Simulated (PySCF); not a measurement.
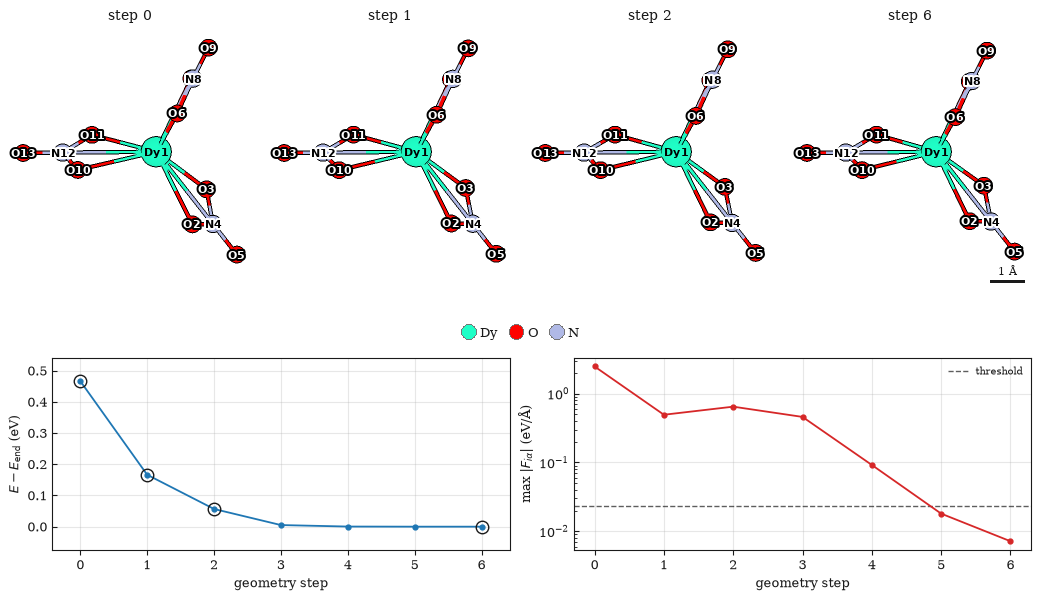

Frames of a relaxation of DyN3O9, marked on the history of the run. Style: ball-and-stick. Shown at a tilt.

The calculation used RKS TPSS, Dy lcecp-1-SVP with ECP55, O def2-SVP, N def2-SVP; non-relativistic Hamiltonian with scalar-relativistic core potentials; density fitting in PySCF 2.14.0.

Input file:
```
mol = gto.M(atom='''
Dy    -0.00000     0.00000    -0.00000
O      2.19634    -0.00001     1.08000
O      2.19634    -0.00001    -1.08000
N      2.87635    -0.00001    -0.00000
O      4.09632    -0.00002    -0.00000
O     -1.09816     1.90209     1.08000
O     -1.09816     1.90209    -1.08000
N     -1.43816     2.49099     0.00000
O     -2.04814     3.54752     0.00000
O     -1.09818    -1.90209     1.08000
O     -1.09818    -1.90209    -1.08000
N     -1.43818    -2.49098    -0.00000
O     -2.04817    -3.54751    -0.00000''',
    basis={'Dy': 'lcecp-1-SVP', 'O': 'def2-SVP', 'N': 'def2-SVP'},
    ecp={'Dy': 'lcecp-1-SVP'},
    charge=0, spin=0)
mf = dft.RKS(mol, xc='TPSS')
mf.grids.atom_grid = (50, 194)  # f atoms: at least (60, 302), unpruned
mf = mf.density_fit()  # Dy AutoAux, O def2-universal-JKFIT, N def2-universal-JKFIT
mf.conv_tol = 1e-08; mf.max_cycle = 55
mf.kernel(dm0)
# quasi-Newton relaxation in Cartesian coordinates to a largest gradient under 0.00045 Eh/bohr, steps kept in the point group
```

Launched with:
```bash
OMP_NUM_THREADS=4 python run.py
```

Q: What happens along the run?

A: The largest moves after the best rigid fit, 0.14 Å, are those of O2, O3, O6, O7, O10 and O11. By element the largest moves are O 0.14 Å, N 0.10 Å. Dy stays in place. Near-neighbour distances that change, for instance: Dy1–O10 2.448 → 2.333 Å, Dy1–N12 2.876 → 2.780 Å, O10–N12 1.276 → 1.308 Å, N12–O13 1.220 → 1.197 Å. Among the angles between lasting bonds that change: O2–N4–O3 115.6° → 113.3°. Over 6 geometry steps the energy falls by 0.467 eV. The largest force component goes from 2.5 to 0.0072 eV/Å. Cost: 90 s on 4 threads of Arm Neoverse V1, on a shared host, peak memory 2.4 GiB. From step 0 to 1: O atoms move most (0.05 Å), energy −0.300 eV. From step 1 to 2: O atoms move most (0.04 Å), energy −0.110 eV. From step 2 to 6: N atoms move most (0.06 Å), energy −0.057 eV.

```json
{"step": "0", "E − E(0), eV": "0.0000", "largest force component, eV/Å": "2.4820"}
{"step": "1", "E − E(0), eV": "-0.3004", "largest force component, eV/Å": "0.4939"}
{"step": "2", "E − E(0), eV": "-0.4102", "largest force component, eV/Å": "0.6473"}
{"step": "3", "E − E(0), eV": "-0.4618", "largest force component, eV/Å": "0.4594"}
{"step": "4", "E − E(0), eV": "-0.4666", "largest force component, eV/Å": "0.0921"}
{"step": "5", "E − E(0), eV": "-0.4669", "largest force component, eV/Å": "0.0181"}
{"step": "6", "E − E(0), eV": "-0.4669", "largest force component, eV/Å": "0.0072"}
```
